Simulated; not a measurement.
# GeCl2 monolayer (1T): relaxing the cell for a phonon run

Wanted: the relaxed cell of GeCl2 monolayer (1T).

Method: DFT LDA, scalar-relativistic, plane waves, PAW.

## (1) The structure

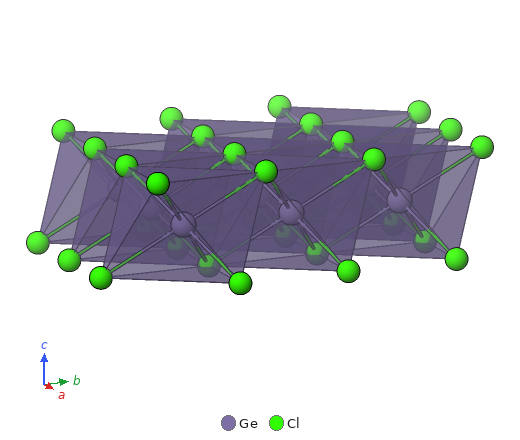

The cell as given, slightly off an axis (germanium purple, chlorine green). 2×2×1 cells are drawn. Some periodic images of atoms are drawn too.

The cell holds 3 atoms: 1 Ge and 2 Cl. Its edges and angles: a = 3.850 Å, b = 3.850 Å, c = 20.000 Å, α = 90.0°, β = 90.0°, γ = 120.0°. Vacuum lies along c.

Structure file:

```cif
data_structure
_symmetry_space_group_name_H-M 'P 1'
_symmetry_Int_Tables_number 1
_cell_length_a 3.8500
_cell_length_b 3.8500
_cell_length_c 20.0000
_cell_angle_alpha 90.000
_cell_angle_beta 90.000
_cell_angle_gamma 120.000
_cell_volume 256.73
loop_
_atom_site_label
_atom_site_type_symbol
_atom_site_fract_x
_atom_site_fract_y
_atom_site_fract_z
_atom_site_occupancy
Ge1 Ge 0.00000 0.00000 0.50000 1
Cl2 Cl 0.33333 0.66667 0.56750 1
Cl3 Cl 0.66667 0.33333 0.43250 1
```

## (2) A coarse first look

A quick single point on a coarse mesh tells whether the cell has a gap and how far it is from rest, which sets the k mesh and smearing that follow.

The program solves this slab on a cell height of its own, 29.2 Å, in place of the one typed.

Contents of input.yaml:

```yaml
crystal:
  lattice:
    - [3.85, 0.0, 0.0]
    - [-1.925, 3.3342, 0.0]
    - [0.0, 0.0, 20.0]
  atoms:
    - { symbol: Ge, position: [0.0, 0.0, 0.5] }
    - { symbol: Cl, position: [0.333333, 0.666667, 0.5675] }
    - { symbol: Cl, position: [0.666667, 0.333333, 0.4325] }
  periodic: [true, true, false]
kpoints:
  mp_grid: { grid: [6, 6, 1] }
hamiltonian:
  xc: lda
scf:
  occupations: { method: gaussian, width: 0.1 }
output:
  forces: true
  stress: true
  eigenvalues: true
```

Command:

```
dft run input.yaml --threads 8 --pin off --max-ram 14336MiB --backend cpu --events-out ev --progress --plain --runs-dir out
```

Numbers of over 12 decimals in the logs are rounded to 6 here.

Log:

```text
[...]
--- Band table (eV; the first three rows and the last of 7) ---
  k-point 0: bands = [... 10 lower, -9.0455, -9.0455, -8.7424, -7.6766, -4.6103, -2.9629, -2.9629, -0.5088]
  k-point 1: bands = [... 10 lower, -9.4048, -8.8297, -8.7092, -7.0851, -3.9161, -2.8815, -2.5818, -0.1525]
  k-point 2: bands = [... 10 lower, -9.7442, -8.8501, -8.7582, -7.1214, -3.4388, -1.9560, -1.6626, 0.2290]
  k-point 6: bands = [... 10 lower, -10.4977, -8.8495, -8.8495, -6.6310, -1.7883, -1.7883, -1.6745, 1.2306]
[key lines of the parts left out:]
SCF converged after 8 iterations
Free energy (F): -6305.912317 eV
Fermi energy:    -5.618954 eV
P = ½ c Tr σ = 0.7813 N/m
```

The job ended after 0.67 s (8 threads of Arm Neoverse V2, shared host; peak memory 0.6 GiB; 3.8 s of CPU time).

This step gave:

| Item | Value |
| --- | --- |
| gap on the k-mesh | 2.021 eV |
| direct gap on mesh | 3.066 eV |
| area per atom | 4.279 Å² |

The coarse mesh shows a gap of 2.02 eV.

## (3) Relaxation

The cell and atoms are relaxed, since residual forces and stress would shift the frequencies.

The program solves this slab on a cell height of its own, 29.2 Å, in place of the one typed.

input.yaml, the sections that differ from step 2:

```yaml
kpoints:
  mp_grid: { grid: [9, 9, 1] }
scf:
  occupations: { method: gaussian, width: 0.02 }
relax:
  adjacent_minimum: "off"
  f_tol: 0.005
  max_steps: 80
  cell: { stress_2d_tol: 0.02 }
# crystal, hamiltonian, output: as in step 2
```

Log:

```text
[...]
Crystal: 3 atoms, lattice volume = 374.831 Å³
Basis set: ecut = 420 eV, 7333 PW (Γ)
Bands: 18, of which v1, the nominal top of the filled ones, is band 14 counted from 1 (13 counted from 0)
Symmetry: 12 space group operations
[...]
k-points: 12 of 81
[...]
SCF iter   1: F=—  HF=-6305.922930 eV  |F-HF|=—  |Δ(HF+E_count)|=         —  Δρ=2.67e-3  dr2=3.51e-2  ethr=1.77e-3  ⟨swp⟩=11.7  Hψ=1644  notcnv=0
[...]
SCF iter   7: F=-6305.912864 eV  HF=-6305.912864 eV  |F-HF|=5.68e-8  |Δ(HF+E_count)|=   1.62e-7  Δρ=5.71e-6  dr2=6.82e-8  ethr=3.57e-10  ⟨swp⟩=9.9  Hψ=1201  notcnv=0
SCF 1 converged in 7 iterations: F = -6305.912864 eV  dr2 = 6.82e-8
[...]
relax step   1: F+E_penalty+E_count = -6305.91286388 eV  Δ(F+E_penalty+E_count) = +0.000e0 eV  max|allowed force component| = 4.357e-1 eV/Å  Δτ_max = 0.0000 Å  P = +0.775 N/m  Ω = 374.831 Å³  fix = [c, alpha, beta]  reactions: c +0.000 N/m  (7 SCF iters, dr2 threshold 1.00e-7 eV, accepted)
Crystal: 3 atoms, lattice volume = 369.482 Å³
Basis set: ecut = 420 eV, 7225 PW (Γ)
[...]
iter 1 solved again at ethr=1.40e-4 eV; its pass at ethr=3.10e-3 eV (dr2=3.92e-2 eV) is discarded
[...]
SCF iter   6: F=-6305.947891 eV  HF=-6305.947892 eV  |F-HF|=2.82e-7  |Δ(HF+E_count)|=   1.48e-7  Δρ=9.02e-6  dr2=1.50e-7  ethr=1.07e-9  ⟨swp⟩=9.4  Hψ=1266  notcnv=0
SCF 2 converged in 6 iterations: F = -6305.947891 eV  dr2 = 1.50e-7
relax step   2: F+E_penalty+E_count = -6305.94789135 eV  Δ(F+E_penalty+E_count) = -3.503e-2 eV  max|allowed force component| = 1.677e-1 eV/Å  Δτ_max = 0.1321 Å  P = -0.729 N/m  Ω = 369.482 Å³  energy of the carried Pulay correction = +6.868e-5 eV  fix = [c, alpha, beta]  reactions: c -0.000 N/m  (6 SCF iters, dr2 threshold 3.00e-7 eV, accepted)
Crystal: 3 atoms, lattice volume = 368.180 Å³
Basis set: ecut = 420 eV, 7141 PW (Γ)
[...]
SCF iter   5: F=-6305.954083 eV  HF=-6305.954083 eV  |F-HF|=4.09e-9  |Δ(HF+E_count)|=   2.08e-7  Δρ=7.76e-6  dr2=7.33e-8  ethr=1.07e-9  ⟨swp⟩=8.8  Hψ=1194  notcnv=0
SCF 3 converged in 5 iterations: F = -6305.954083 eV  dr2 = 7.33e-8
relax step   3: F+E_penalty+E_count = -6305.95408345 eV  Δ(F+E_penalty+E_count) = -6.192e-3 eV  max|allowed force component| = 1.354e-2 eV/Å  Δτ_max = 0.0263 Å  P = -0.257 N/m  Ω = 368.180 Å³  energy of the carried Pulay correction = +8.554e-5 eV  fix = [c, alpha, beta]  reactions: c -0.000 N/m  (5 SCF iters, dr2 threshold 3.00e-7 eV, accepted)
[...]
relax step   4: F+E_penalty+E_count = -6305.95495378 eV  Δ(F+E_penalty+E_count) = -8.703e-4 eV  max|allowed force component| = 6.749e-3 eV/Å  Δτ_max = 0.0027 Å  P = -0.102 N/m  Ω = 365.950 Å³  energy of the carried Pulay correction = +1.146e-4 eV  fix = [c, alpha, beta]  reactions: c -0.000 N/m  (5 SCF iters, dr2 threshold 1.03e-7 eV, accepted)
[...]
relax step   5: F+E_penalty+E_count = -6305.95533720 eV  Δ(F+E_penalty+E_count) = -3.834e-4 eV  max|allowed force component| = 4.871e-3 eV/Å  Δτ_max = 0.0078 Å  P = +0.007 N/m  Ω = 363.419 Å³  energy of the carried Pulay correction = +1.477e-4 eV  fix = [c, alpha, beta]  reactions: c +0.000 N/m  (6 SCF iters, dr2 threshold 1.63e-8 eV, accepted)
[...]
SCF iter   1: F=—  HF=-6305.955204 eV  |F-HF|=—  |Δ(HF+E_count)|=         —  Δρ=7.30e-6  dr2=3.83e-8  ethr=2.82e-6  ⟨swp⟩=4.0  Hψ=2274  notcnv=0
eigensolver tolerance schedule: the retry pair's looser diagonalisation over-reported the residual by 20661.25 of it (diagonalisation noise at an unbounded share of the residual, at the tolerance the schedule requests for it); recorded, not acted on — ethr = c·dr2/N_el stays at c = 1.0e-1
SCF iter   2: F=—  HF=-6305.955185 eV  |F-HF|=—  |Δ(HF+E_count)|=   1.91e-5  Δρ=4.67e-6  dr2=2.84e-8  ethr=1.37e-10  ⟨swp⟩=5.1  Hψ=797  notcnv=0
[...]
SCF iter   6: F=-6305.955185 eV  HF=-6305.955185 eV  |F-HF|=5.09e-11  |Δ(HF+E_count)|=  3.73e-11  Δρ=2.95e-8  dr2=1.25e-12  ethr=1.00e-12  ⟨swp⟩=9.9  Hψ=1384  notcnv=0
SCF 6 converged in 6 iterations: F = -6305.955185 eV  dr2 = 1.25e-12
relax step   6: F+E_penalty+E_count = -6305.95518502 eV  Δ(F+E_penalty+E_count) = +1.522e-4 eV  max|allowed force component| = 4.899e-3 eV/Å  Δτ_max = 0.0000 Å  P = +0.008 N/m  Ω = 363.419 Å³  fix = [c, alpha, beta]  reactions: c +0.000 N/m  stress off target by 7.99e-3 N/m on what of the cell is left free  SCF on the basis re-selected at this cell (its energy is not comparable with the rows above)  (6 SCF iters)
basis re-selected at this cell: Δ(F+E_penalty+E_count) = +1.522e-4 eV, ΔP = +0.001 N/m vs the last step (what re-selecting the basis moved, of the pressure what is left beyond the Pulay correction that the steps carried, after the strain that the cell walked since its last selection, with what the two solves' SCF thresholds leave and, on support functions, any second-order correction that the steps lacked; it is no m [...]
SCF converged after 6 iterations
Free energy (F): -6305.955185 eV
[...]
Internal energy: -6305.955185 eV  (E = F + TS)
E sigma→0 (E₀):  -6305.955185 eV
Fermi energy:    -5.716310 eV
[...]
--- Forces (eV/Å), atoms counted from 1 ---
  atom   1  Ge     0.00000000     0.00000000     0.00000000
  atom   2  Cl     0.00000000    -0.00000000     0.00489908
  atom   3  Cl    -0.00000000     0.00000000    -0.00489908
  max |Σ_I F_I| component: 1.85e-17 eV/Å
--- 2D stress c σ (N/m, compression-positive) ---
        0.007987       0.000000       0.000000
        0.000000       0.007987       0.000000
        0.000000       0.000000       0.000000
  P = ½ c Tr σ = 0.0080 N/m
--- Band table (eV; the first three rows and the last of 12) ---
  k-point 0: bands = [... 10 lower, -8.9534, -8.8585, -8.8585, -7.5646, -4.4772, -2.9222, -2.9222, -0.4820]
  k-point 1: bands = [... 10 lower, -9.1049, -8.9947, -8.7551, -7.2302, -4.0612, -3.0489, -2.7788, -0.2700]
  k-point 2: bands = [... 10 lower, -9.5726, -8.9597, -8.7590, -7.0455, -3.6495, -2.6540, -2.4741, 0.0300]
  k-point 11: bands = [... 10 lower, -10.5733, -9.0332, -9.0332, -6.9555, -2.3668, -2.3668, -1.7677, 1.5193]
--- Relaxed structure (5 steps of the walk, 5 accepted, 1 SCFs on fresh bases) ---
  F+E_penalty+E_count = -6305.95518502 eV   max|allowed force component| = 4.899e-3 eV/Å   (the final SCF, on the basis selected at the relaxed cell)
  cell:  # Å, volume = 363.4194 Å³
    - [3.790944, 0.0, 0]
    - [-1.895472, 3.283053, 0]
    - [0, 0, 29.200000]
  atoms:
    - { symbol: Ge, position: [0, 0, 0.342466] }
    - { symbol: Cl, position: [0.333333, 0.666667, 0.392681] }
    - { symbol: Cl, position: [0.666667, 0.333333, 0.292251] }
```

It took 4.8 s on 8 threads; peak memory 0.76 GiB.

Relaxation path:

| step | energy less that of the first step (eV) | largest force component (eV/Å) | volume (Å³) |
| --- | --- | --- | --- |
| 1 | 0.0000 | 0.4357 | 374.83 |
| 2 | -0.0350 | 0.1677 | 369.48 |
| 3 | -0.0412 | 0.0135 | 368.18 |
| 4 | -0.0421 | 0.0067 | 365.95 |
| 5 | -0.0425 | 0.0049 | 363.42 |
| 6* | -0.0423 | 0.0049 | 363.42 |

Relaxation steps marked * repeat the geometry before them on a plane-wave basis chosen anew for their cell, so energy and pressure can jump there.

Forces are held to the 12 operations that the run works with; a distortion that breaks them can't arise in this run.

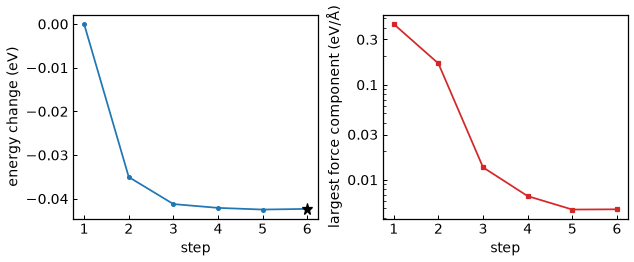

Energy and largest force along the relaxation. Stars mark steps on a basis chosen anew.

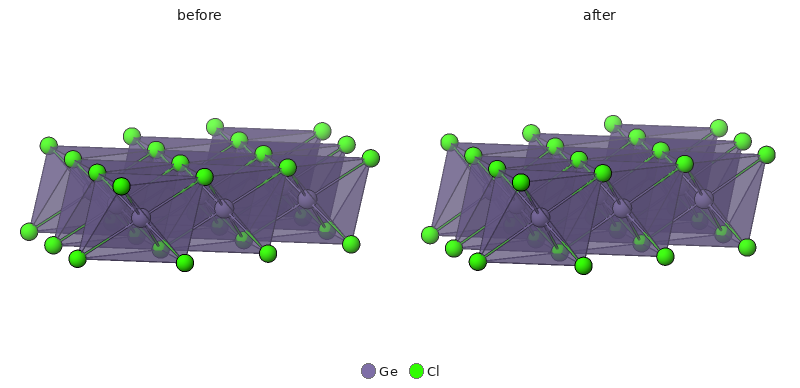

The structure before and after the relaxation, drawn at the same scale.

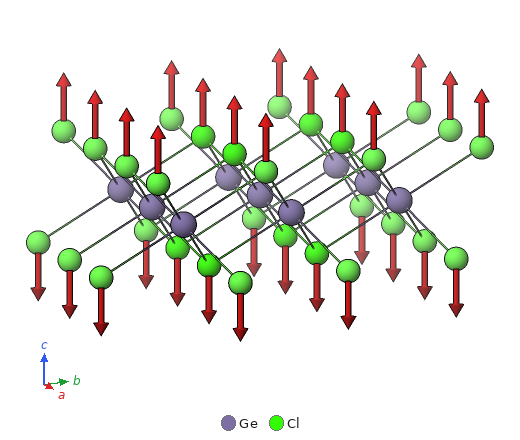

Displacements in the relaxation, exaggerated, measured against the changing cell; the longest in the cell stands for 0.12 Å. 2×2×1 cells are drawn. Some periodic images of atoms are drawn too.

| cell as run | before | after | change |
| --- | --- | --- | --- |
| a (Å) | 3.850 | 3.791 | -1.5 % |
| b (Å) | 3.850 | 3.791 | -1.5 % |

The atoms that moved most (Å, along periodic axes as changes of fractional coordinates times the final cell, across vacuum about the mean position):

| atom | dx | dy | dz | length |
| --- | --- | --- | --- | --- |
| Cl2 | 0.000 | 0.000 | 0.116 | 0.116 |
| Cl3 | 0.000 | 0.000 | -0.116 | 0.116 |

Final coordinates:

```
Ge Cl
1.0
     3.79094    0.00000    0.00000
    -1.89547    3.28305    0.00000
     0.00000    0.00000   29.20000
Ge Cl
1 2
Direct
  0.00000 0.00000 0.34247
  0.33333 0.66667 0.39268
  0.66667 0.33333 0.29225
```

Numbers from this step:

* gap on the k-mesh: 2.478 eV
* direct gap on mesh: 3.087 eV
* area per atom: 4.149 Å²

The relaxation ends with a largest force component of 0.0049 eV/Å.

## (4) Tight relaxation

Phonons need a cell at rest on their own settings, so the relaxation is repeated with tight tolerances on forces and stress on the k mesh and occupations of the first response run.

Contents of input.yaml:

```yaml
crystal:
  lattice:
    - [3.7909436171, 0.0, 0.0]
    - [-1.8954718085, 3.2830534767, 0.0]
    - [0.0, 0.0, 29.2]
  atoms:
    - { symbol: Ge, position: [0.0, 0.0, 0.3424657534] }
    - { symbol: Cl, position: [0.3333333333, 0.6666666667, 0.3926808172] }
    - { symbol: Cl, position: [0.6666666667, 0.3333333333, 0.2922506896] }
  periodic: [true, true, false]
kpoints:
  mp_grid: { grid: [9, 9, 1] }
hamiltonian:
  xc: lda
scf:
  occupations: { method: fixed }
output:
  forces: true
  stress: true
  eigenvalues: true
  write_density: true
  write_potential: true
  elf: true
  volumetric_format: npy
relax:
  adjacent_minimum: "off"
  f_tol: 0.001
  max_steps: 60
  cell: { stress_2d_tol: 0.002 }
```

Log:

```text
[...]
Crystal: 3 atoms, lattice volume = 363.419 Å³
Basis set: ecut = 420 eV, 7081 PW (Γ)
Bands: 18, of which v1, the nominal top of the filled ones, is band 14 counted from 1 (13 counted from 0)
[... 1 set-up line as in the run before ...]
[...]
k-points: 12 of 81
[...]
--- Relaxed structure (4 steps of the walk, 4 accepted, 1 SCFs on fresh bases) ---
[...]
cell:  # Å, volume = 363.3267 Å³
    - [3.790460, -2.8863809128512905e-11, 0]
    - [-1.895230, 3.282635, 0]
    - [0, 0, 29.2]
  atoms:
    - { symbol: Ge, position: [0, 0, 0.342466] }
    - { symbol: Cl, position: [0.333333, 0.666667, 0.392722] }
    - { symbol: Cl, position: [0.666667, 0.333333, 0.292210] }
[key lines of the parts left out:]
SCF converged after 9 iterations
Free energy (F): -6305.955190 eV
Fermi energy:    -6.959209 eV
P = ½ c Tr σ = -0.0012 N/m
```

The job ended after 4.1 s (8 threads; peak memory 0.75 GiB; 27 s of CPU time).

Little changed from the start: no atom moved by 0.005 Å and no cell edge by 0.1 %.

This step gave:

- gap on the k-mesh: 2.483 eV
- direct gap on mesh: 3.088 eV
- area per atom: 4.148 Å²

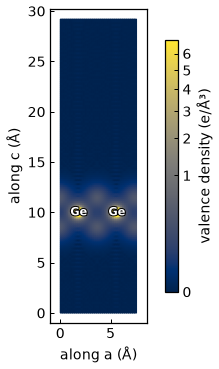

Valence density in the ac plane at fractional y = 0.000, with atoms of Ge within 0.2 Å of it. It is the smooth field of the valence electrons, not physical close to the nuclei. The map starts off the cell's origin, so that atoms lie inside it. The colour scale is stretched toward low values.

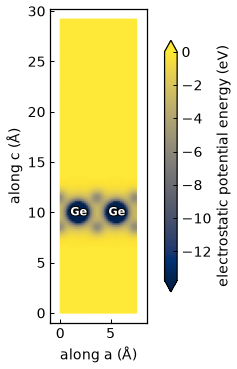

Electrostatic potential energy in the ac plane at fractional y = 0.000, with atoms of Ge within 0.2 Å of it. With pseudopotentials it is smooth inside the atoms' cores, unlike the true potential. The map starts off the cell's origin, so that atoms lie inside it.

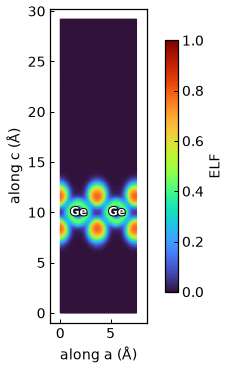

ELF in the ac plane at fractional y = 0.000, with atoms of Ge within 0.2 Å of it. It is the smooth field of the valence electrons, not physical close to the nuclei. The map starts off the cell's origin, so that atoms lie inside it.

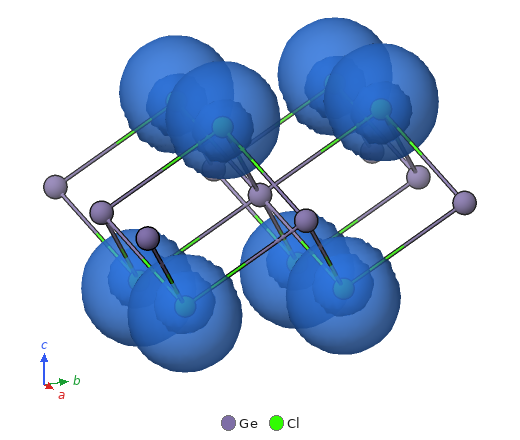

Surface of ELF = 0.81. 2×2×1 cells are drawn.

The largest force component left is 0.039 meV/Å, within the tolerances set.

## (5) What came out

| Property | Result |
| --- | --- |
| space group after relaxation (within 0.01 Å) | P-3m1 |
| lattice constant a | 3.790 Å |
| lattice constant b | 3.790 Å |
| area per atom | 4.15 Å² |
| gap on the k-mesh | 2.48 eV |

The largest force component left is 0.039 meV/Å, within the tolerances set. The relaxation keeps the symmetry of its start, so it says nothing on stability against lower symmetry. The starting cell was built on a prototype and not taken from a measurement.

[Logs are printed without paths, hosts, clocks, repeated set-up lines and the standing remarks that a program may print on its own settings, such as how far it seeks lower states.]

[Hosts, paths, dates, database ids (printed as entryN), source tags and the programs' standing remarks are cut or masked in the printed files.]
